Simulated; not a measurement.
**AlGa2: a trial structure relaxed**

Aim: relax AlGa2 from this start, Hg2Rh type (P4/mmm, No. 123), and see where it ends.

Program: an electronic-structure code. Level of theory: DFT PBE, scalar-relativistic, plane waves, PAW. These are calculated values, not measurements.

### Step 1. The system as given

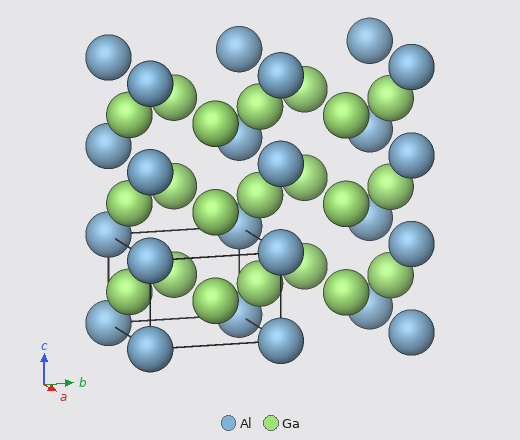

Start, viewed slightly off an axis; aluminium light blue, gallium green. 1×2×3 cells are drawn. Atoms on the faces are drawn again on the opposite ones.

Structure file:

```
Al Ga
1.0
     4.21442    0.00000    0.00000
     0.00000    4.21442    0.00000
     0.00000    0.00000    2.77628
Al Ga
1 2
Direct
  0.00000 0.00000 0.00000
  0.00000 0.50000 0.50000
  0.50000 0.00000 0.50000
```

### Step 2. Quick check of gap, pressure and forces

The input, input.yaml:

```yaml
crystal:
  lattice:
    - [4.2144191241, 0.0, 0.0]
    - [0.0, 4.2144191241, 0.0]
    - [0.0, 0.0, 2.7762752217]
  atoms:
    - { symbol: Al, position: [0.0, 0.0, 0.0] }
    - { symbol: Ga, position: [0.0, 0.5, 0.5] }
    - { symbol: Ga, position: [0.5, 0.0, 0.5] }
basis:
  ecutwfc: 420
kpoints:
  mp_grid: { grid: [4, 4, 6] }
hamiltonian:
  xc: pbe
scf:
  occupations: { method: gaussian, width: 0.1 }
  lower_state_search: "off"
output:
  forces: true
  stress: true
  eigenvalues: true
```

Command:

```bash
> dft run input.yaml --threads 1 --pin off --max-ram 2560MiB --backend cpu --events-out ev --progress --plain --runs-dir out
```

Log, cut to the lines that bear on the results:

```text
[...]
SCF converged after 6 iterations
Free energy (F): -8102.697472 eV
[...]
E sigma→0 (E₀):  -8102.693644 eV
Entropy (-TS):   -0.007657 eV (-2.552 meV/atom)
Fermi energy:    10.403217 eV
[...]
--- Forces (eV/Å), atoms counted from 1 ---
  atom   1  Al     0.00000000     0.00000000     0.00000000
  atom   2  Ga     0.00000000    -0.00000000     0.00000000
  atom   3  Ga     0.00000000    -0.00000000    -0.00000000
[...]
--- Stress (GPa, compression-positive) ---
       15.849958      -0.000000       0.000000
       -0.000000      15.849958       0.000000
        0.000000       0.000000      18.917746
  P = ⅓ Tr σ = 16.8726 GPa (168.726 kbar)
--- Band table (eV; the first three rows and the last of 24) ---
  k-point 0: bands = ["-5.0536", "-4.9919", "-4.9632", "-4.9142", "-4.7311", "-4.7311", "-4.7026", "-4.6300", "-4.6300", "-4.5831", "-1.8515", "5.5682", "6.2715", "6.2715", "9.9397", "14.7621", "14.7621", "16.0664", "16.6440"]
[...]
```

Run time: 1.9 s. Hardware: 1 thread of Arm Neoverse V1, shared host; peak memory 0.3 GiB.

Read-out: pressure 16.9 GPa, largest force 0.00 eV/Å, gap on this mesh none (metal). With stress or forces this large, a rough relaxation on a coarse mesh goes ahead of the careful one.

### Step 3. Rough relaxation on the coarse mesh

input.yaml: that of step 2 with these lines changed.

```diff
@@ -22 +22,6 @@
   eigenvalues: true
+relax:
+  adjacent_minimum: "off"
+  f_tol: 0.04
+  max_steps: 70
+  cell: { stress_tol: 0.4 }
```

Command:

```bash
> dft run input.yaml --threads 1 --pin off --max-ram 2560MiB --backend cpu --events-out ev --progress --plain --runs-dir out
```

Log:

```text
Warning: RAYON_NUM_THREADS=1 ignored (pool sized by the plan → 1); use --threads N
Engine: dft, aarch64-unknown-linux-gnu
Pseudopotentials: kind: paw
Pseudopotential: Al, paw, valence charge 3, recommended cutoff 420 eV (normal), Al.paw
Pseudopotential: Ga, paw, valence charge 13, recommended cutoff 420 eV (normal), Ga.paw
Functional definition: PBE
  parameter kappa = 0.804
  parameter beta = 0.06672455060314922
  exchange = pbe_x(kappa = kappa, mu = beta*pi^2/3)
  correlation = pbe_c(beta = beta)
Crystal: 3 atoms, lattice volume = 49.310 Å³
Basis set: ecut = 420 eV, 949 PW (Γ), exchange–correlation on 60×60×40 points (8 copies of the dense FFT grid, shifted against one another)
Bands: 19, of which v1, the nominal top of the filled ones, is band 15 counted from 1 (14 counted from 0)
Symmetry: 16 space group operations
Space group: P4/mmm (ITA 123), of the structure as read, at distance tolerance 3.7e-5 Å
k-points: 24 of 96
Non-local potential: Al, projectors of the file, l = 0: 2, l = 1: 2, l = 2: 1
Non-local potential: Ga, projectors of the file, l = 0: 2, l = 1: 2, l = 2: 3, l = 3: 1
PAW form: soft (Blöchl's): semilocal exchange-correlation on the pseudo side does not see the compensation charge
PAW one-centre angular grid: Al, 110 points (default); XC on 64 Gauss nodes
PAW one-centre angular grid: Ga, 590 points (default); XC on 64 Gauss nodes
Initial density: superposition of atomic densities (neutral atoms: chi_scale 0, normalization atom), corrected by the library's trained network
Initial wavefunctions: pseudopotential atomic-orbital guess
Functional: x = pbe(κ = 0.804, μ = 0.2195149727645171), c = pbe(β = 0.06672455060314922)
SCF iter   1: F=—  HF=-8102.699301 eV  |F-HF|=—  |Δ(HF+E_count)|=         —  Δρ=3.04e-3  dr2=2.32e-3  ethr=1.77e-3  ⟨swp⟩=5.6  Hψ=2231  notcnv=0
preconditioner: auto → Kerker (q_TF=auto, 2.497 Å⁻¹)  [metal: Δε(μ)=0.091 eV  Ē_g=15.851 eV  σ=0.100 eV  W_gap=0.48  n_scr=10 (ndim 8)  ℏωp=28.5 eV  f_vac=0.002  D(μ)=1.51/eV (n_scr^D=10)]
SCF iter   2: F=—  HF=-8102.697537 eV  |F-HF|=—  |Δ(HF+E_count)|=   1.76e-3  Δρ=1.16e-3  dr2=7.64e-4  ethr=7.99e-6  ⟨swp⟩=2.5  Hψ=962  notcnv=0
SCF iter   3: F=—  HF=-8102.697457 eV  |F-HF|=—  |Δ(HF+E_count)|=   8.07e-5  Δρ=7.83e-4  dr2=2.31e-4  ethr=2.63e-6  ⟨swp⟩=2.0  Hψ=792  notcnv=0
SCF iter   4: F=—  HF=-8102.697406 eV  |F-HF|=—  |Δ(HF+E_count)|=   5.06e-5  Δρ=2.02e-4  dr2=2.56e-5  ethr=7.96e-7  ⟨swp⟩=2.0  Hψ=767  notcnv=0
SCF iter   5: F=—  HF=-8102.697473 eV  |F-HF|=—  |Δ(HF+E_count)|=   6.69e-5  Δρ=8.30e-5  dr2=1.82e-6  ethr=8.83e-8  ⟨swp⟩=2.0  Hψ=790  notcnv=0
SCF iter   6: F=-8102.697472 eV  HF=-8102.697472 eV  |F-HF|=4.18e-8  |Δ(HF+E_count)|=   4.36e-7  Δρ=1.45e-5  dr2=5.42e-8  ethr=3.45e-10  ⟨swp⟩=4.8  Hψ=2294  notcnv=0
SCF 1 converged in 6 iterations: F = -8102.697472 eV  dr2 = 5.42e-8
relax step   1: F+E_penalty+E_count = -8102.69747243 eV  Δ(F+E_penalty+E_count) = +0.000e0 eV  max|allowed force component| = 7.626e-29 eV/Å  Δτ_max = 0.0000 Å  P = +16.873 GPa  Ω = 49.310 Å³  (6 SCF iters, dr2 threshold 1.00e-7 eV, accepted)
Crystal: 3 atoms, lattice volume = 55.979 Å³
Basis set: ecut = 420 eV, 1089 PW (Γ), exchange–correlation on 60×60×40 points (8 copies of the dense FFT grid, shifted against one another)
Initial density: handed on by an earlier stage of this run
Initial wavefunctions: those handed on with the density
iter 1 solved again at ethr=1.92e-4 eV; its pass at ethr=3.10e-3 eV (dr2=5.55e-2 eV) is discarded
SCF iter   1: F=—  HF=-8103.148137 eV  |F-HF|=—  |Δ(HF+E_count)|=         —  Δρ=7.00e-3  dr2=5.59e-2  ethr=1.92e-4  ⟨swp⟩=1.0  Hψ=3206  notcnv=0
preconditioner: auto → Kerker (q_TF=auto, 2.445 Å⁻¹)  [metal: Δε(μ)=0.042 eV  Ē_g=15.436 eV  σ=0.100 eV  W_gap=0.23  n_scr=10 (ndim 8)  ℏωp=26.7 eV  f_vac=0.008  D(μ)=2.16/eV (n_scr^D=18)]
SCF iter   2: F=—  HF=-8103.134510 eV  |F-HF|=—  |Δ(HF+E_count)|=   1.36e-2  Δρ=4.28e-3  dr2=2.20e-2  ethr=1.92e-4  ⟨swp⟩=2.4  Hψ=793  notcnv=0
SCF iter   3: F=—  HF=-8103.129008 eV  |F-HF|=—  |Δ(HF+E_count)|=   5.50e-3  Δρ=2.11e-3  dr2=3.40e-3  ethr=7.59e-5  ⟨swp⟩=2.0  Hψ=798  notcnv=0
SCF iter   4: F=—  HF=-8103.127055 eV  |F-HF|=—  |Δ(HF+E_count)|=   1.95e-3  Δρ=6.24e-4  dr2=5.23e-4  ethr=1.17e-5  ⟨swp⟩=2.0  Hψ=809  notcnv=0
SCF iter   5: F=—  HF=-8103.127010 eV  |F-HF|=—  |Δ(HF+E_count)|=   4.49e-5  Δρ=2.32e-4  dr2=8.39e-5  ethr=1.80e-6  ⟨swp⟩=2.0  Hψ=559  notcnv=0
SCF iter   6: F=—  HF=-8103.127039 eV  |F-HF|=—  |Δ(HF+E_count)|=   2.95e-5  Δρ=9.58e-5  dr2=4.87e-6  ethr=2.89e-7  ⟨swp⟩=2.7  Hψ=744  notcnv=0
SCF iter   7: F=—  HF=-8103.127040 eV  |F-HF|=—  |Δ(HF+E_count)|=   1.34e-6  Δρ=2.72e-5  dr2=5.53e-7  ethr=1.68e-8  ⟨swp⟩=2.0  Hψ=800  notcnv=0
SCF iter   8: F=-8103.127041 eV  HF=-8103.127041 eV  |F-HF|=2.06e-8  |Δ(HF+E_count)|=   3.08e-7  Δρ=6.04e-6  dr2=1.65e-8  ethr=1.03e-9  ⟨swp⟩=6.4  Hψ=2176  notcnv=0
SCF 2 converged in 8 iterations: F = -8103.127041 eV  dr2 = 1.65e-8
relax step   2: F+E_penalty+E_count = -8103.12704081 eV  Δ(F+E_penalty+E_count) = -4.296e-1 eV  max|allowed force component| = 2.071e-30 eV/Å  Δτ_max = 0.0000 Å  P = +5.309 GPa  Ω = 55.979 Å³  energy of the carried Pulay correction = -2.452e-3 eV  (8 SCF iters, dr2 threshold 3.00e-7 eV, accepted)
Crystal: 3 atoms, lattice volume = 60.038 Å³
Basis set: ecut = 420 eV, 1161 PW (Γ), exchange–correlation on 60×60×40 points (8 copies of the dense FFT grid, shifted against one another)
iter 1 solved again at ethr=2.53e-5 eV; its pass at ethr=3.10e-3 eV (dr2=7.35e-3 eV) is discarded
SCF iter   1: F=—  HF=-8103.217683 eV  |F-HF|=—  |Δ(HF+E_count)|=         —  Δρ=2.96e-3  dr2=7.45e-3  ethr=2.53e-5  ⟨swp⟩=1.5  Hψ=3178  notcnv=0
preconditioner: auto → none  [insulator: Δε(μ)=0.214 eV  Ē_g=15.093 eV  σ=0.100 eV  W_gap=0.69  n_scr=10 (ndim 8)  ℏωp=25.8 eV  f_vac=0.010  D(μ)=1.58/eV (n_scr^D=10)  ε∞_Penn≈3.9]
SCF iter   2: F=—  HF=-8103.215663 eV  |F-HF|=—  |Δ(HF+E_count)|=   2.02e-3  Δρ=1.25e-3  dr2=1.09e-3  ethr=2.53e-5  ⟨swp⟩=2.5  Hψ=801  notcnv=0
SCF iter   3: F=—  HF=-8103.215355 eV  |F-HF|=—  |Δ(HF+E_count)|=   3.08e-4  Δρ=5.74e-4  dr2=2.25e-4  ethr=3.76e-6  ⟨swp⟩=2.0  Hψ=792  notcnv=0
SCF iter   4: F=—  HF=-8103.215244 eV  |F-HF|=—  |Δ(HF+E_count)|=   1.11e-4  Δρ=1.08e-4  dr2=3.51e-6  ethr=7.78e-7  ⟨swp⟩=2.0  Hψ=775  notcnv=0
SCF iter   5: F=—  HF=-8103.215244 eV  |F-HF|=—  |Δ(HF+E_count)|=   1.43e-7  Δρ=2.34e-5  dr2=3.09e-7  ethr=1.03e-9  ⟨swp⟩=7.4  Hψ=2525  notcnv=0
SCF iter   6: F=-8103.215244 eV  HF=-8103.215244 eV  |F-HF|=1.26e-9  |Δ(HF+E_count)|=   5.29e-8  Δρ=9.22e-6  dr2=4.05e-8  ethr=1.03e-9  ⟨swp⟩=4.7  Hψ=1690  notcnv=0
SCF 3 converged in 6 iterations: F = -8103.215244 eV  dr2 = 4.05e-8
relax step   3: F+E_penalty+E_count = -8103.21524381 eV  Δ(F+E_penalty+E_count) = -8.820e-2 eV  max|allowed force component| = 2.071e-30 eV/Å  Δτ_max = 0.0000 Å  P = +1.161 GPa  Ω = 60.038 Å³  energy of the carried Pulay correction = -3.805e-3 eV  (6 SCF iters, dr2 threshold 3.00e-7 eV, accepted)
Crystal: 3 atoms, lattice volume = 61.459 Å³
Basis set: ecut = 420 eV, 1177 PW (Γ), exchange–correlation on 60×60×40 points (8 copies of the dense FFT grid, shifted against one another)
iter 1 solved again at ethr=2.52e-6 eV; its pass at ethr=3.10e-3 eV (dr2=7.30e-4 eV) is discarded
SCF iter   1: F=—  HF=-8103.219710 eV  |F-HF|=—  |Δ(HF+E_count)|=         —  Δρ=9.14e-4  dr2=1.06e-3  ethr=2.52e-6  ⟨swp⟩=2.0  Hψ=3056  notcnv=0
preconditioner: auto → none  [insulator: Δε(μ)=0.160 eV  Ē_g=14.978 eV  σ=0.100 eV  W_gap=0.69  n_scr=10 (ndim 8)  ℏωp=25.5 eV  f_vac=0.007  D(μ)=1.65/eV (n_scr^D=10)  ε∞_Penn≈3.9]
SCF iter   2: F=—  HF=-8103.219398 eV  |F-HF|=—  |Δ(HF+E_count)|=   3.12e-4  Δρ=3.69e-4  dr2=1.38e-4  ethr=2.52e-6  ⟨swp⟩=2.2  Hψ=767  notcnv=0
SCF iter   3: F=—  HF=-8103.219291 eV  |F-HF|=—  |Δ(HF+E_count)|=   1.07e-4  Δρ=1.86e-4  dr2=2.25e-5  ethr=4.77e-7  ⟨swp⟩=2.0  Hψ=799  notcnv=0
SCF iter   4: F=—  HF=-8103.219285 eV  |F-HF|=—  |Δ(HF+E_count)|=   6.64e-6  Δρ=6.50e-5  dr2=2.52e-6  ethr=7.76e-8  ⟨swp⟩=2.2  Hψ=802  notcnv=0
SCF iter   5: F=-8103.219283 eV  HF=-8103.219283 eV  |F-HF|=1.11e-9  |Δ(HF+E_count)|=   1.11e-6  Δρ=1.38e-5  dr2=9.10e-8  ethr=1.03e-9  ⟨swp⟩=3.8  Hψ=2241  notcnv=0
SCF 4 converged in 5 iterations: F = -8103.219283 eV  dr2 = 9.10e-8
relax step   4: F+E_penalty+E_count = -8103.21928341 eV  Δ(F+E_penalty+E_count) = -4.040e-3 eV  max|allowed force component| = 4.306e-30 eV/Å  Δτ_max = 0.0000 Å  P = -0.135 GPa  Ω = 61.459 Å³  energy of the carried Pulay correction = -4.254e-3 eV  (5 SCF iters, dr2 threshold 3.00e-7 eV, accepted)
Basis set: ecut = 420 eV, 1177 PW (Γ), exchange–correlation on 64×64×40 points (8 copies of the dense FFT grid, shifted against one another)
Initial wavefunctions: pseudopotential atomic-orbital guess (no wavefunctions were taken with the density)
iter 1 solved again at ethr=7.44e-7 eV; its pass at ethr=3.10e-3 eV (dr2=2.16e-4 eV) is discarded
SCF iter   1: F=—  HF=-8103.204733 eV  |F-HF|=—  |Δ(HF+E_count)|=         —  Δρ=2.23e-3  dr2=1.41e-4  ethr=7.44e-7  ⟨swp⟩=2.2  Hψ=3190  notcnv=0
preconditioner: auto → none  [insulator: Δε(μ)=0.137 eV  Ē_g=14.964 eV  σ=0.100 eV  W_gap=0.63  n_scr=10 (ndim 8)  ℏωp=25.5 eV  f_vac=0.006  D(μ)=1.68/eV (n_scr^D=10)  ε∞_Penn≈3.9]
SCF iter   2: F=—  HF=-8103.222183 eV  |F-HF|=—  |Δ(HF+E_count)|=   1.74e-2  Δρ=1.12e-3  dr2=5.73e-5  ethr=4.88e-7  ⟨swp⟩=3.1  Hψ=869  notcnv=0
SCF iter   3: F=—  HF=-8103.225872 eV  |F-HF|=—  |Δ(HF+E_count)|=   3.69e-3  Δρ=6.76e-4  dr2=1.15e-5  ethr=1.98e-7  ⟨swp⟩=2.0  Hψ=549  notcnv=0
SCF iter   4: F=—  HF=-8103.227856 eV  |F-HF|=—  |Δ(HF+E_count)|=   1.98e-3  Δρ=7.84e-5  dr2=3.97e-7  ethr=3.98e-8  ⟨swp⟩=2.0  Hψ=562  notcnv=0
SCF iter   5: F=—  HF=-8103.227881 eV  |F-HF|=—  |Δ(HF+E_count)|=   2.48e-5  Δρ=1.13e-5  dr2=1.44e-7  ethr=1.37e-9  ⟨swp⟩=2.0  Hψ=810  notcnv=0
SCF iter   6: F=—  HF=-8103.227881 eV  |F-HF|=—  |Δ(HF+E_count)|=   3.65e-8  Δρ=4.81e-6  dr2=8.51e-9  ethr=4.98e-10  ⟨swp⟩=2.0  Hψ=804  notcnv=0
SCF iter   7: F=-8103.227881 eV  HF=-8103.227881 eV  |F-HF|=9.12e-10  |Δ(HF+E_count)|=   5.61e-8  Δρ=6.62e-7  dr2=1.90e-10  ethr=6.62e-12  ⟨swp⟩=4.5  Hψ=1627  notcnv=0
SCF 5 converged in 7 iterations: F = -8103.227881 eV  dr2 = 1.90e-10
relax step   5: F+E_penalty+E_count = -8103.22788106 eV  Δ(F+E_penalty+E_count) = -8.598e-3 eV  max|allowed force component| = 4.142e-30 eV/Å  Δτ_max = 0.0000 Å  P = +0.076 GPa  Ω = 61.459 Å³  stress off target by 7.96e-2 GPa  SCF on the basis re-selected at this cell (its energy is not comparable with the rows above)  (7 SCF iters)
basis re-selected at this cell: Δ(F+E_penalty+E_count) = -8.598e-3 eV, ΔP = +0.211 GPa vs the last step (what re-selecting the basis moved, of the pressure what is left beyond the Pulay correction that the steps carried, after the strain that the cell walked since its last selection, with what the two solves' SCF thresholds leave and, on support functions, any second-order correction that the steps lacked; it is no measure of the basis error at this ecutwfc). The dense FFT grid was sized anew with the basis: this SCF ran on 32×32×20 points, the steps before it on 30×30×20, so part of this shift can come from that change (see relax.cell in the input reference). This SCF's stress stands 7.96e-2 GPa from its target on what of the cell is left free (relax.cell.stress_tol is 4.00e-1 GPa) and its largest allowed force component is 4.14e-30 eV/Å (relax.f_tol is 4.00e-2 eV/Å): within both
SCF converged after 7 iterations
Free energy (F): -8103.227881 eV
Harris-Foulkes:  -8103.227881 eV  (|F-HF|=9.12e-10)
Internal energy: -8103.219540 eV  (E = F + TS)
E sigma→0 (E₀):  -8103.223710 eV
Entropy (-TS):   -0.008342 eV (-2.781 meV/atom)
Fermi energy:    7.639059 eV
--- Per-component energies (eV) ---
  E_band       = -116.899761
  E_kinetic    = 251.407764
  E_local      = -4148.286194  (includes V_loc(G=0)·N_el)
  E_nonlocal   = 854.846073
  E_hartree    = 1942.377275
  E_xc         = -177.843626
  E_vxc        = -144.387206  (∫ρ·V_xc dr)
  E_paw        = -4438.566565  (= ΣΔE_a)
  E_vpaw       = -815.234077  (= ΣTr[D̂ρ^β])
  E_aug_tail   = -0.000226  (compensation charges beyond the density's cutoff)
  E_ewald      = -2387.154040
  E_smearing   = -0.008342  (= −TS)
  E_closure    = -0.000000  (closes the sum)
  Σ components = -8103.227881   (vs F -8103.227881, Δ=0.00e0)
--- Forces (eV/Å), atoms counted from 1 ---
  atom   1  Al     0.00000000     0.00000000     0.00000000
  atom   2  Ga    -0.00000000     0.00000000     0.00000000
  atom   3  Ga     0.00000000     0.00000000     0.00000000
  max |Σ_I F_I| component: 6.51e-30 eV/Å
--- Stress (GPa, compression-positive) ---
        0.074780       0.000000       0.000000
        0.000000       0.074780      -0.000000
        0.000000      -0.000000       0.079631
  P = ⅓ Tr σ = 0.0764 GPa (0.764 kbar)
--- Band table (eV; the first three rows and the last of 24) ---
  k-point 0: bands = ["-7.4146", "-7.3948", "-7.3781", "-7.3605", "-7.2419", "-7.2358", "-7.2358", "-7.1975", "-7.1975", "-7.1759", "-3.0350", "2.7881", "4.3008", "4.3008", "6.9094", "11.3541", "11.3541", "12.7933", "13.5365"]
  k-point 1: bands = ["-7.3854", "-7.3724", "-7.3575", "-7.2972", "-7.2695", "-7.2695", "-7.2378", "-7.2201", "-7.2201", "-7.1742", "-2.5662", "3.2382", "4.7910", "4.7910", "7.3388", "8.9210", "11.8025", "11.8025", "13.9700"]
  k-point 2: bands = ["-7.3634", "-7.3608", "-7.3353", "-7.3353", "-7.2648", "-7.2648", "-7.2519", "-7.2372", "-7.1709", "-7.1635", "-1.1536", "4.6233", "4.7672", "6.1968", "6.1968", "8.6063", "10.4607", "12.0491", "12.0491"]
  k-point 23: bands = ["-7.4190", "-7.3425", "-7.3024", "-7.3003", "-7.3003", "-7.2731", "-7.2731", "-7.2706", "-7.1168", "-7.1168", "3.2911", "3.7558", "3.7558", "4.8250", "4.8250", "5.2741", "7.5391", "10.7888", "15.5973"]
--- Relaxed structure (4 steps of the walk, 4 accepted, 1 SCFs on fresh bases) ---
  F+E_penalty+E_count = -8103.22788106 eV   max|allowed force component| = 4.142e-30 eV/Å   (the final SCF, on the basis selected at the relaxed cell)
  cell:  # Å, volume = 61.4590 Å³
    - [4.561176647185351, -4.426857581336581e-34, -1.3280576370506687e-33]
    - [-1.3280572744009744e-33, 4.561176647185351, -6.086929174337799e-34]
    - [-8.748663579324548e-34, -4.0098030464793165e-34, 2.954142139394405]
  atoms:
    - { symbol: Al, position: [2.0147840093699914e-34, -7.4069791342698315e-34, -6.4457222852856565e-34] }
    - { symbol: Ga, position: [-7.378417518070902e-36, 0.5, 0.5] }
    - { symbol: Ga, position: [0.5, 3.309339263588938e-33, 0.5] }
```

Run time: 11 s. Hardware: 1 thread of Arm Neoverse V1, shared host; peak memory 0.32 GiB.

Step by step:

| step | E - E(step 1) (eV/cell) | largest force component (eV/Å) | pressure (GPa) | volume (Å³) |
| --- | --- | --- | --- | --- |
| 1 | 0.0000 | 0.0000 | 16.87 | 49.31 |
| 2 | -0.4296 | 0.0000 | 5.31 | 55.98 |
| 3 | -0.5178 | 0.0000 | 1.16 | 60.04 |
| 4 | -0.5218 | 0.0000 | -0.13 | 61.46 |
| 5 | -0.5304 | 0.0000 | 0.08 | 61.46 |

Step 1 is the start. Step 5 repeats the geometry before it on a plane-wave basis chosen anew for that cell, so its energy need not be comparable with the rows above.

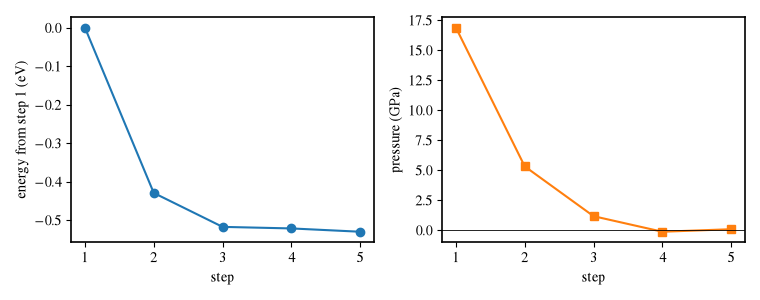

Energy and pressure along the relaxation.

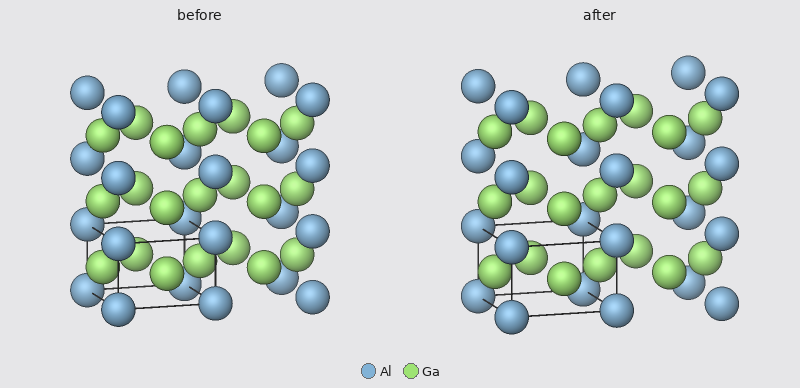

The structure before (left) and after (right) the relaxation, drawn at the same scale.

|  | before | after | change |
| --- | --- | --- | --- |
| a (Å) | 4.214 | 4.561 | +8.2 % |
| b (Å) | 4.214 | 4.561 | +8.2 % |
| c (Å) | 2.776 | 2.954 | +6.4 % |
| volume (Å³/atom) | 16.44 | 20.49 | +24.6 % |
| shortest distance (Å) | 2.523 | 2.717 | +7.7 % |
| space group (0.01 Å) | P4/mmm | P4/mmm | same |

The run keeps the 16 symmetry operations of the start, so it could not have lowered the symmetry.

(Continued in part 2 of 2.)
